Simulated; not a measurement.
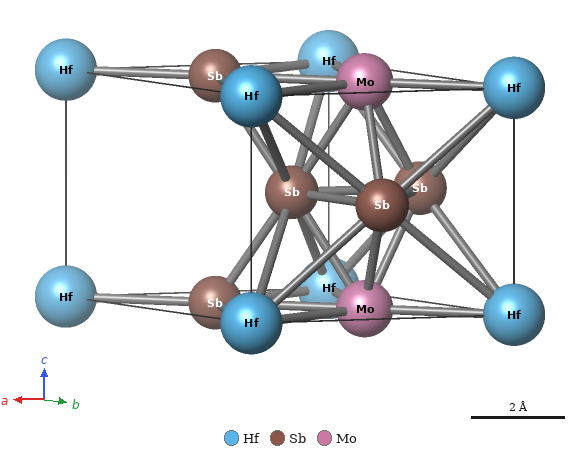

Starting structure of crystalline HfSb₄Mo (built on the LaZn4Ni-187 type type). A ball-and-stick model of the cell of the calculation, seen from a free direction.

Level of theory: DFT, r2SCAN+rVV10, plane waves, PAW.

The input:
```yaml
crystal:
  lattice:
    - [5.8504883671, 0.0, 0.0]
    - [-2.9252441835, 5.0666715504, 0.0]
    - [0.0, 0.0, 4.9625620208]
  atoms:
    - { symbol: Hf, position: [0.0, 0.0, 0.0] }
    - { symbol: Sb, position: [0.6666666667, 0.3333333333, 0.0] }
    - { symbol: Sb, position: [0.0082382732, 0.5041191366, 0.5] }
    - { symbol: Sb, position: [0.4958808634, 0.5041191366, 0.5] }
    - { symbol: Sb, position: [0.4958808634, 0.9917617268, 0.5] }
    - { symbol: Mo, position: [0.3333333333, 0.6666666667, 0.0] }
kpoints:
  mp_grid: { grid: [6, 6, 6] }
hamiltonian:
  xc: r2scan
  dispersion: rvv10
scf:
  occupations: { method: fermi_dirac, width: 0.03 }
relax:
  f_tol: 0.01
  cell: {}
  max_steps: 120
output:
  write_density: true
  write_potential: true
  elf: true
  volumetric_format: npy
```

Run as
```bash
dft run input.yaml --threads 2 --pin off --max-ram 2211MiB --backend cpu --events-out ev --progress --plain --runs-dir out
```

### Predict the outcome.

The largest moves relative to the cell, 0.009 Å, are those of Sb3, Sb4 and Sb5. Sb5 goes along [1 2 0]. Hf and Mo stay in place. The volume changes by +0.9 %, with a = b 5.850 → 5.814 Å (−0.6 %), c 4.963 → 5.069 Å (+2.1 %). Near-neighbour distances that change, for instance: Sb3–Mo6 2.978 → 3.022 Å, Sb3–Sb4 2.998 → 2.964 Å, Sb2–Sb3 3.025 → 3.058 Å, Hf1–Sb3 3.836 → 3.857 Å. The space group stays P-6m2 (No. 187). The energy falls by 2.5 meV per atom in 4 accepted moves (5 points after the start). The largest force component goes from 0.0022 to 0.00014 eV/Å. The pressure goes from 0.81 to 0.01 GPa. At 1 point the geometry stayed and the basis and grid were re-selected for the new cell (energy shift of less than 0.05 meV per atom at most each time).

Step by step:

```
step  E − E(0), meV/atom  largest force component, eV/Å  pressure, GPa  volume, Å³/atom                      note
   0                0.00                         0.0022           0.81           24.517                          
   1               -1.37                         0.0980          -0.78           24.976                          
   2               -2.24                         0.0285          -0.22           24.800                          
   3               -2.43                         0.0043           0.04           24.723                          
   4               -2.43                         0.0002           0.00           24.734                          
   5               -2.47                         0.0001           0.01           24.734  same geometry, new basis
```

Final geometry:

```
Hf Sb Mo
1.0
     5.81448    0.00000    0.00000
    -2.90724    5.03549    0.00000
     0.00000    0.00000    5.06870
Hf Sb Mo
1 4 1
Direct
  0.00000 0.00000 0.00000
  0.66667 0.33333 0.00000
  0.00652 0.50326 0.50000
  0.49674 0.50326 0.50000
  0.49674 0.99348 0.50000
  0.33333 0.66667 0.00000
```

After the run, drawn alike:

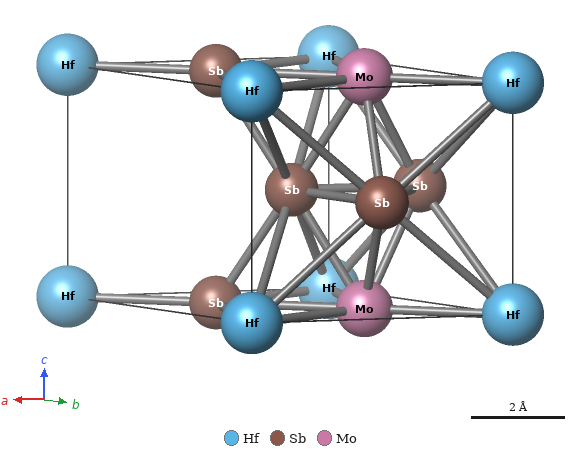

Time and hardware: the r2SCAN+rVV10 relaxation behind this (6 atoms in its input) needed 5.7 min of wall time on 2 threads of Intel Xeon at 2.5 GHz (Skylake/Cascade Lake), with a peak memory of 1 GiB. The host was shared with other jobs. The program was a development build.
